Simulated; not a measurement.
# Au chain started as a zigzag under tension and compression, part 3 of 4

Does stretching change the magnetism or the channel count of the Au chain started as a zigzag?

DFT PBE, plane waves, PAW; relaxation of a chain's period (the session's first sound run).

So far, conductance of the lead as this run defines it (G₀): 1.00 in steps 4, 6 and 8.

### 9. Strain along the wire, period over the relaxed period 1, k-mesh 1×1×18

This step: DFT PBE, plane waves, PAW; relaxation at a fixed period.

The period is set to 1.0 times the relaxed one and the atoms relax within it, as the point of reference.

input.yaml reads:

```yaml
crystal:
  lattice:
    - [9.0, 0.0, 0.0]
    - [0.0, 7.5, 0.0]
    - [0.0, 0.0, 4.6861181268]
  atoms:
    - { symbol: Au, position: [0.444736493, 0.5, 0.0], spin: 0.5 }
    - { symbol: Au, position: [0.555263507, 0.5, 0.5], spin: 0.5 }
magnetization:
  spin_polarized: true
kpoints:
  mp_grid: { grid: [1, 1, 18] }
scf:
  occupations: { method: fermi_dirac, width: 0.05 }
hamiltonian:
  xc: pbe
relax:
  max_steps: 40
```

Run with:

```bash
dft run input.yaml --threads 4 --pin off --max-ram 8192MiB --backend cpu --events-out ev --progress --plain --runs-dir out
```

Numbers of over 12 decimals in the logs are rounded to 6 here.

Log:

```text
[...]
Crystal: 2 atoms, lattice volume = 316.313 Å³
Basis set: ecut = 420 eV, 6177 PW (Γ), exchange–correlation on 128×108×64 points (8 copies of the dense FFT grid, shifted against one another)
Bands: 24, of which v1, the nominal top of the filled ones, is band 19 counted from 1 (18 counted from 0)
Symmetry: 8 space group operations
[...]
k-points: 10 of 18
[...]
--- Forces (eV/Å), atoms counted from 1 ---
  atom   1  Au    -0.00950050     0.00000000     0.00000000
  atom   2  Au     0.00950050    -0.00000000    -0.00000000
  max |Σ_I F_I| component: 0.00e0 eV/Å
--- Relaxed structure (2 steps of the walk, 2 accepted, 0 SCFs on fresh bases) ---
  F+E_penalty+E_count = -26296.14182469 eV   max|allowed force component| = 9.501e-3 eV/Å
  atoms:
    - { symbol: Au, position: [0.444736493, 0.500000, 0.0] }
    - { symbol: Au, position: [0.555263507, 0.500000, 0.500000] }
[key lines of the parts left out:]
SCF converged after 2 iterations
Magnetization: 0.0000 μB (19.0000 up, 19.0000 down)
Free energy (F): -26296.141825 eV
Fermi energy:    -3.065438 eV
```

Run time: 3.3 s. Hardware: 4 threads of Arm Neoverse V2, shared host; peak memory 0.58 GiB; 12 s of CPU time.

Hardly anything moved in the relaxation; the energy changed by under 0.2 meV an atom.

### 10. At a set period, period over the relaxed period 1, k-mesh 1×1×18

This step: DFT PBE, plane waves, PAW; channels and complex bands of a perfect chain.

The period is set to 1.0 times the relaxed one, as the point of reference.

Changes to input.yaml since step 9:

```diff
@@ -16,3 +16,9 @@
   xc: pbe
-relax:
-  max_steps: 40
+output:
+  transmission:
+    e_range: [-2, 2]
+    de: 0.035
+    kmesh: [1, 1]
+    reduced_basis: true
+    leads: [[0, 0]]
+  stress: true
```

Log:

```text
[...]
Crystal: 2 atoms, lattice volume = 316.313 Å³
Basis set: ecut = 420 eV, 6177 PW (Γ)
Bands: 24, of which v1, the nominal top of the filled ones, is band 19 counted from 1 (18 counted from 0)
Symmetry: 8 space group operations
[...]
k-points: 10 of 18
[...]
Starting moments: Σ|m| = 1 μB on 2 of 2 sites
[...]
--- Transmission ---
  basis      : 595 plane waves across, 6 finite elements along
  points     : 1, standing for a mesh of 1 x 1
[...]
crystal 0  : Au2, at the sites [0, 0], period 4.6861 Å: whole cells are its period
[...]
filled         : 0.2 meV under the level at which it is neutral
    channels       : 1.000000e0 up, 1.000000e0 down
[...]
[key lines of the parts left out:]
SCF converged after 13 iterations
Magnetization: 0.0000 μB (19.0000 up, 19.0000 down)
Free energy (F): -26296.141849 eV
Fermi energy:    -3.065482 eV
P = ⅓ Tr σ = -0.0381 GPa (-0.381 kbar)
```

Elapsed: 38 s, on 4 threads; peak memory 0.6 GiB.

At the computed energy nearest the Fermi level there are 1 spin-up and 1 spin-down channels, and the thermal average gives 1.00 G₀.

### 11. At a strained period, period over the relaxed period 1.04, k-mesh 1×1×17

This step: DFT PBE, plane waves, PAW; relaxation at a fixed period.

The period is set to 1.04 times the relaxed one and the atoms relax within it: the two rows can move towards or away from each other, so bond angles take up part of the strain.

The cell differs from the one that the last finished run ended in (c 4.686 → 4.874 Å).

input.yaml, the sections that differ from step 10:

```yaml
crystal:
  lattice:
    - [9.0, 0.0, 0.0]
    - [0.0, 7.5, 0.0]
    - [0.0, 0.0, 4.8735628519]
  atoms:
    - { symbol: Au, position: [0.444736493, 0.5, 0.0], spin: 0.5 }
    - { symbol: Au, position: [0.555263507, 0.5, 0.5], spin: 0.5 }
kpoints:
  mp_grid: { grid: [1, 1, 17] }
relax:
  max_steps: 40
# magnetization, scf, hamiltonian: as in step 10
# output: removed
```

Log:

```text
[...]
Crystal: 2 atoms, lattice volume = 328.965 Å³
Basis set: ecut = 420 eV, 6403 PW (Γ), exchange–correlation on 128×108×72 points (8 copies of the dense FFT grid, shifted against one another)
Bands: 24, of which v1, the nominal top of the filled ones, is band 19 counted from 1 (18 counted from 0)
Symmetry: 8 space group operations
[...]
k-points: 9 of 17
[...]
--- Forces (eV/Å), atoms counted from 1 ---
  atom   1  Au    -0.00682909     0.00000000     0.00000000
  atom   2  Au     0.00682909     0.00000000     0.00000000
  max |Σ_I F_I| component: 8.67e-19 eV/Å
--- Relaxed structure (4 steps of the walk, 3 accepted, 0 SCFs on fresh bases) ---
  F+E_penalty+E_count = -26296.10143333 eV   max|allowed force component| = 6.829e-3 eV/Å
  atoms:
    - { symbol: Au, position: [0.450575, 0.5, 0.0] }
    - { symbol: Au, position: [0.549425, 0.5, 0.5] }
[key lines of the parts left out:]
SCF converged after 6 iterations
Magnetization: -0.0000 μB (19.0000 up, 19.0000 down)
Free energy (F): -26296.101433 eV
Fermi energy:    -3.457862 eV
```

It took 7.7 s on 4 threads; peak memory 0.6 GiB.

The relaxation ends 10 meV an atom lower, with a largest force component of 0.0068 eV/Å.

### 12. The chain at a fixed length, period over the relaxed period 1.04, k-mesh 1×1×17

This step: DFT PBE, plane waves, PAW; channels and complex bands of a perfect chain.

The period is set to 1.04 times the relaxed one: the two rows can move towards or away from each other, so bond angles take up part of the strain.

input.yaml, the sections that differ from step 11:

```yaml
crystal:
  lattice:
    - [9.0, 0.0, 0.0]
    - [0.0, 7.5, 0.0]
    - [0.0, 0.0, 4.8735628519]
  atoms:
    - { symbol: Au, position: [0.4505750825, 0.5, 0.0], spin: 0.5 }
    - { symbol: Au, position: [0.5494249175, 0.5, 0.5], spin: 0.5 }
output:
  transmission:
    e_range: [-2, 2]
    de: 0.035
    kmesh: [1, 1]
    reduced_basis: true
    leads: [[0, 0]]
  stress: true
# magnetization, kpoints, scf, hamiltonian: as in step 11
# relax: removed
```

Log:

```text
[...]
Crystal: 2 atoms, lattice volume = 328.965 Å³
Basis set: ecut = 420 eV, 6403 PW (Γ)
Bands: 24, of which v1, the nominal top of the filled ones, is band 19 counted from 1 (18 counted from 0)
Symmetry: 8 space group operations
[...]
k-points: 9 of 17
[...]
Starting moments: Σ|m| = 1 μB on 2 of 2 sites
[...]
--- Transmission ---
  basis      : 595 plane waves across, 6 finite elements along
  points     : 1, standing for a mesh of 1 x 1
[...]
crystal 0  : Au2, at the sites [0, 0], period 4.8736 Å: whole cells are its period
[...]
filled         : 9.5 meV over the level at which it is neutral
    channels       : 1.000000e0 up, 1.000000e0 down
[...]
[key lines of the parts left out:]
SCF converged after 13 iterations
Magnetization: 0.0000 μB (19.0000 up, 19.0000 down)
Free energy (F): -26296.101481 eV
Fermi energy:    -3.457944 eV
P = ⅓ Tr σ = -0.3863 GPa (-3.863 kbar)
```

Wall time 34 s (4 threads); peak memory 0.59 GiB.

At the computed energy nearest the Fermi level there are 1 spin-up and 1 spin-down channels, and the thermal average gives 1.00 G₀. The change of length costs 0.037 eV a cell and leaves no moment.

### 13. Strain along the wire, period over the relaxed period 1.08, k-mesh 1×1×16

This step: DFT PBE, plane waves, PAW; relaxation at a fixed period.

The period is set to 1.08 times the relaxed one and the atoms relax within it: the two rows can move towards or away from each other, so bond angles take up part of the strain.

The cell differs from the one that the last finished run ended in (c 4.874 → 5.061 Å).

input.yaml, the sections that differ from step 12:

```yaml
crystal:
  lattice:
    - [9.0, 0.0, 0.0]
    - [0.0, 7.5, 0.0]
    - [0.0, 0.0, 5.061007577]
  atoms:
    - { symbol: Au, position: [0.444736493, 0.5, 0.0], spin: 0.5 }
    - { symbol: Au, position: [0.555263507, 0.5, 0.5], spin: 0.5 }
kpoints:
  mp_grid: { grid: [1, 1, 16] }
relax:
  max_steps: 40
# magnetization, scf, hamiltonian: as in step 12
# output: removed
```

Log:

```text
[...]
Crystal: 2 atoms, lattice volume = 341.618 Å³
Basis set: ecut = 420 eV, 6691 PW (Γ), exchange–correlation on 128×108×72 points (8 copies of the dense FFT grid, shifted against one another)
Bands: 24, of which v1, the nominal top of the filled ones, is band 19 counted from 1 (18 counted from 0)
Symmetry: 8 space group operations
[...]
k-points: 9 of 16
[...]
--- Forces (eV/Å), atoms counted from 1 ---
  atom   1  Au    -0.00962651     0.00000000     0.00000000
  atom   2  Au     0.00962651     0.00000000     0.00000000
  max |Σ_I F_I| component: 3.47e-18 eV/Å
--- Relaxed structure (4 steps of the walk, 4 accepted, 0 SCFs on fresh bases) ---
  F+E_penalty+E_count = -26295.97836235 eV   max|allowed force component| = 9.627e-3 eV/Å
  atoms:
    - { symbol: Au, position: [0.455546, 0.5, 0.0] }
    - { symbol: Au, position: [0.544454, 0.5, 0.500000] }
[key lines of the parts left out:]
SCF converged after 7 iterations
Magnetization: -0.0000 μB (19.0000 up, 19.0000 down)
Free energy (F): -26295.978362 eV
Fermi energy:    -3.778114 eV
```

Run time: 8.6 s. Hardware: 4 threads; peak memory 0.61 GiB; 33 s of CPU time.

The relaxation ends 29 meV an atom lower, with a largest force component of 0.0096 eV/Å.

### 14. At a set period, period over the relaxed period 1.08, k-mesh 1×1×16

This step: DFT PBE, plane waves, PAW; channels and complex bands of a perfect chain.

The period is set to 1.08 times the relaxed one: the two rows can move towards or away from each other, so bond angles take up part of the strain.

input.yaml, the sections that differ from step 13:

```yaml
crystal:
  lattice:
    - [9.0, 0.0, 0.0]
    - [0.0, 7.5, 0.0]
    - [0.0, 0.0, 5.061007577]
  atoms:
    - { symbol: Au, position: [0.4555463702, 0.5, 0.0], spin: 0.5 }
    - { symbol: Au, position: [0.5444536298, 0.5, 0.5], spin: 0.5 }
output:
  transmission:
    e_range: [-2, 2]
    de: 0.035
    kmesh: [1, 1]
    reduced_basis: true
    leads: [[0, 0]]
  stress: true
# magnetization, kpoints, scf, hamiltonian: as in step 13
# relax: removed
```

Log:

```text
[...]
Crystal: 2 atoms, lattice volume = 341.618 Å³
Basis set: ecut = 420 eV, 6691 PW (Γ)
Bands: 24, of which v1, the nominal top of the filled ones, is band 19 counted from 1 (18 counted from 0)
Symmetry: 8 space group operations
[...]
k-points: 9 of 16
[...]
Starting moments: Σ|m| = 1 μB on 2 of 2 sites
[...]
--- Transmission ---
  basis      : 595 plane waves across, 7 finite elements along
  points     : 1, standing for a mesh of 1 x 1
[...]
crystal 0  : Au2, at the sites [0, 0], period 5.0610 Å: whole cells are its period
[...]
filled         : 0.4 meV over the level at which it is neutral
    channels       : 1.000000e0 up, 1.000000e0 down
[...]
[key lines of the parts left out:]
SCF converged after 14 iterations
Magnetization: 0.0000 μB (19.0000 up, 19.0000 down)
Free energy (F): -26295.978412 eV
Fermi energy:    -3.778190 eV
P = ⅓ Tr σ = -0.6379 GPa (-6.379 kbar)
```

The job ended after 42 s (4 threads; peak memory 0.61 GiB; 2.4 min of CPU time).

At the computed energy nearest the Fermi level there are 1 spin-up and 1 spin-down channels, and the thermal average gives 1.00 G₀. The change of length costs 0.164 eV a cell and leaves no moment.

### 15. At a strained period, period over the relaxed period 1.13, k-mesh 1×1×16

This step: DFT PBE, plane waves, PAW; relaxation at a fixed period.

The period is set to 1.13 times the relaxed one and the atoms relax within it: the two rows can move towards or away from each other, so bond angles take up part of the strain.

The cell differs from the one that the last finished run ended in (c 5.061 → 5.295 Å).

input.yaml, the sections that differ from step 14:

```yaml
crystal:
  lattice:
    - [9.0, 0.0, 0.0]
    - [0.0, 7.5, 0.0]
    - [0.0, 0.0, 5.2953134833]
  atoms:
    - { symbol: Au, position: [0.444736493, 0.5, 0.0], spin: 0.5 }
    - { symbol: Au, position: [0.555263507, 0.5, 0.5], spin: 0.5 }
relax:
  max_steps: 40
# magnetization, kpoints, scf, hamiltonian: as in step 14
# output: removed
```

Log:

```text
[...]
Crystal: 2 atoms, lattice volume = 357.434 Å³
Basis set: ecut = 420 eV, 7003 PW (Γ), exchange–correlation on 128×108×72 points (8 copies of the dense FFT grid, shifted against one another)
Bands: 24, of which v1, the nominal top of the filled ones, is band 19 counted from 1 (18 counted from 0)
Symmetry: 8 space group operations
[...]
k-points: 9 of 16
[...]
--- Forces (eV/Å), atoms counted from 1 ---
  atom   1  Au     0.00328077     0.00000000     0.00000000
  atom   2  Au    -0.00328077     0.00000000     0.00000000
  max |Σ_I F_I| component: 4.34e-19 eV/Å
--- Relaxed structure (4 steps of the walk, 4 accepted, 0 SCFs on fresh bases) ---
  F+E_penalty+E_count = -26295.77052704 eV   max|allowed force component| = 3.281e-3 eV/Å
  atoms:
    - { symbol: Au, position: [0.463192, 0.5, 0.0] }
    - { symbol: Au, position: [0.536808, 0.5, 0.5] }
[key lines of the parts left out:]
SCF converged after 7 iterations
Magnetization: -0.0000 μB (19.0000 up, 19.0000 down)
Free energy (F): -26295.770527 eV
Fermi energy:    -4.023136 eV
```

Wall time 8.7 s (4 threads); peak memory 0.62 GiB.

The relaxation ends 58 meV an atom lower, with a largest force component of 0.0033 eV/Å.

### 16. At a set period, period over the relaxed period 1.13, k-mesh 1×1×16

This step: DFT PBE, plane waves, PAW; channels and complex bands of a perfect chain.

The period is set to 1.13 times the relaxed one: the two rows can move towards or away from each other, so bond angles take up part of the strain.

input.yaml, the sections that differ from step 15:

```yaml
crystal:
  lattice:
    - [9.0, 0.0, 0.0]
    - [0.0, 7.5, 0.0]
    - [0.0, 0.0, 5.2953134833]
  atoms:
    - { symbol: Au, position: [0.4631922647, 0.5, 0.0], spin: 0.5 }
    - { symbol: Au, position: [0.5368077353, 0.5, 0.5], spin: 0.5 }
output:
  transmission:
    e_range: [-2, 2]
    de: 0.035
    kmesh: [1, 1]
    reduced_basis: true
    leads: [[0, 0]]
  stress: true
# magnetization, kpoints, scf, hamiltonian: as in step 15
# relax: removed
```

Log:

```text
[...]
Crystal: 2 atoms, lattice volume = 357.434 Å³
Basis set: ecut = 420 eV, 7003 PW (Γ)
Bands: 24, of which v1, the nominal top of the filled ones, is band 19 counted from 1 (18 counted from 0)
Symmetry: 8 space group operations
[...]
k-points: 9 of 16
[...]
Starting moments: Σ|m| = 1 μB on 2 of 2 sites
[...]
--- Transmission ---
  basis      : 595 plane waves across, 7 finite elements along
  points     : 1, standing for a mesh of 1 x 1
[...]
crystal 0  : Au2, at the sites [0, 0], period 5.2953 Å: whole cells are its period
[...]
filled         : 5.3 meV over the level at which it is neutral
    channels       : 1.000000e0 up, 1.000000e0 down
[...]
[key lines of the parts left out:]
SCF converged after 14 iterations
Magnetization: -0.0000 μB (19.0000 up, 19.0000 down)
Free energy (F): -26295.770558 eV
Fermi energy:    -4.023194 eV
P = ⅓ Tr σ = -0.7959 GPa (-7.959 kbar)
```

Elapsed: 38 s, on 4 threads; peak memory 0.61 GiB.

Table of open channels of the lead by energy, zero at the Fermi level:

| energy (eV) | spin up | spin down |
| --- | --- | --- |
| -2.000 | 2 | 2 |
| -1.510 | 3 | 3 |
| -0.985 | 5 | 5 |
| -0.495 | 3 | 3 |
| -0.005 | 1 | 1 |
| 0.485 | 1 | 1 |
| 1.010 | 1 | 1 |
| 1.500 | 1 | 1 |

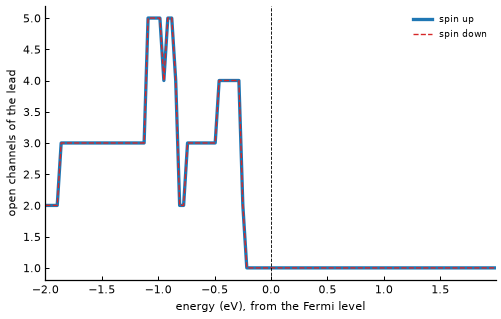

Open channels of the lead against energy.

At the computed energy nearest the Fermi level there are 1 spin-up and 1 spin-down channels, and the thermal average gives 1.00 G₀. The change of length costs 0.373 eV a cell and leaves no moment.

### 17. At a strained period, period over the relaxed period 1.2, k-mesh 1×1×15

This step: DFT PBE, plane waves, PAW; relaxation at a fixed period.

The period is set to 1.2 times the relaxed one and the atoms relax within it: the two rows can move towards or away from each other, so bond angles take up part of the strain.

The cell differs from the one that the last finished run ended in (c 5.295 → 5.623 Å).

input.yaml, the sections that differ from step 16:

```yaml
crystal:
  lattice:
    - [9.0, 0.0, 0.0]
    - [0.0, 7.5, 0.0]
    - [0.0, 0.0, 5.6233417522]
  atoms:
    - { symbol: Au, position: [0.444736493, 0.5, 0.0], spin: 0.5 }
    - { symbol: Au, position: [0.555263507, 0.5, 0.5], spin: 0.5 }
kpoints:
  mp_grid: { grid: [1, 1, 15] }
relax:
  max_steps: 40
# magnetization, scf, hamiltonian: as in step 16
# output: removed
```

Log:

```text
[...]
Crystal: 2 atoms, lattice volume = 379.576 Å³
Basis set: ecut = 420 eV, 7457 PW (Γ), exchange–correlation on 128×108×80 points (8 copies of the dense FFT grid, shifted against one another)
Bands: 24, of which v1, the nominal top of the filled ones, is band 19 counted from 1 (18 counted from 0)
Symmetry: 8 space group operations
[...]
k-points: 8 of 15
[...]
--- Forces (eV/Å), atoms counted from 1 ---
  atom   1  Au     0.00230651     0.00000000     0.00000000
  atom   2  Au    -0.00230651     0.00000000     0.00000000
  max |Σ_I F_I| component: 0.00e0 eV/Å
--- Relaxed structure (5 steps of the walk, 5 accepted, 0 SCFs on fresh bases) ---
  F+E_penalty+E_count = -26295.43923822 eV   max|allowed force component| = 2.307e-3 eV/Å
  atoms:
    - { symbol: Au, position: [0.482384, 0.5, 0.0] }
    - { symbol: Au, position: [0.517616, 0.5, 0.5] }
[key lines of the parts left out:]
SCF converged after 7 iterations
Magnetization: 0.0000 μB (19.0000 up, 19.0000 down)
Free energy (F): -26295.439238 eV
Fermi energy:    -4.153945 eV
```

Run time: 10 s. Hardware: 4 threads; peak memory 0.62 GiB.

The relaxation ends 104 meV an atom lower, with a largest force component of 0.0023 eV/Å.

### 18. The chain at a fixed length, period over the relaxed period 1.2, k-mesh 1×1×15

This step: DFT PBE, plane waves, PAW; channels and complex bands of a perfect chain.

The period is set to 1.2 times the relaxed one: the two rows can move towards or away from each other, so bond angles take up part of the strain.

input.yaml, the sections that differ from step 17:

```yaml
crystal:
  lattice:
    - [9.0, 0.0, 0.0]
    - [0.0, 7.5, 0.0]
    - [0.0, 0.0, 5.6233417522]
  atoms:
    - { symbol: Au, position: [0.4823842956, 0.5, 0.0], spin: 0.5 }
    - { symbol: Au, position: [0.5176157044, 0.5, 0.5], spin: 0.5 }
output:
  transmission:
    e_range: [-2, 2]
    de: 0.035
    kmesh: [1, 1]
    reduced_basis: true
    leads: [[0, 0]]
  stress: true
# magnetization, kpoints, scf, hamiltonian: as in step 17
# relax: removed
```

Log:

```text
[...]
Crystal: 2 atoms, lattice volume = 379.576 Å³
Basis set: ecut = 420 eV, 7457 PW (Γ)
Bands: 24, of which v1, the nominal top of the filled ones, is band 19 counted from 1 (18 counted from 0)
Symmetry: 8 space group operations
[...]
k-points: 8 of 15
[...]
Starting moments: Σ|m| = 1 μB on 2 of 2 sites
[...]
--- Transmission ---
  basis      : 595 plane waves across, 7 finite elements along
  points     : 1, standing for a mesh of 1 x 1
[...]
crystal 0  : Au2, at the sites [0, 0], period 5.6233 Å: whole cells are its period
[...]
filled         : 21.1 meV over the level at which it is neutral
    channels       : 1.000000e0 up, 1.000000e0 down
[...]
[key lines of the parts left out:]
SCF converged after 13 iterations
Magnetization: -0.0000 μB (19.0000 up, 19.0000 down)
Free energy (F): -26295.439287 eV
Fermi energy:    -4.154014 eV
P = ⅓ Tr σ = -0.8539 GPa (-8.539 kbar)
```

Elapsed: 23 s, on 4 threads; peak memory 0.61 GiB; 82 s of CPU time.

At the computed energy nearest the Fermi level there are 1 spin-up and 1 spin-down channels, and the thermal average gives 1.00 G₀. The change of length costs 0.704 eV a cell and leaves no moment.

(Continued in part 4 of 4.)

[Logs are printed without paths, hosts, clocks, repeated set-up lines and the standing remarks that a program may print on its own settings, such as how far it seeks lower states.]

[Hosts, paths, dates, database ids (printed as entryN), source tags and the programs' standing remarks are cut or masked in the printed files.]
